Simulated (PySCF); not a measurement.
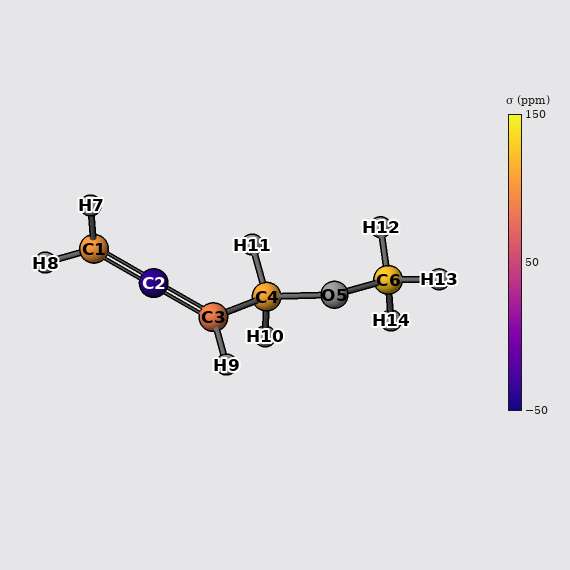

Atoms are coloured by their isotropic NMR shieldings (C only, the others grey). Computed geometry: PBE0-D3(BJ)/def2-SVP optimisation. No frequency run is at hand to confirm it as a minimum. Properties computed with GIAO PBE0/pcSseg-1 NMR shielding, non-relativistic, gas phase (PySCF 2.14.0).

Give the isotropic NMR shieldings of the C atoms atom by atom.

```csv
atom,σ (ppm)
C1,104.5
C2,−37.8
C3,88.9
C4,110.6
C6,125.3
```

Run time: the PBE0/pcSseg-1 NMR shielding run behind this (14 atoms in its input) took 14 s of wall time on one thread of Arm Neoverse V2, with a peak memory of 0.74 GiB. The host was shared with other jobs.
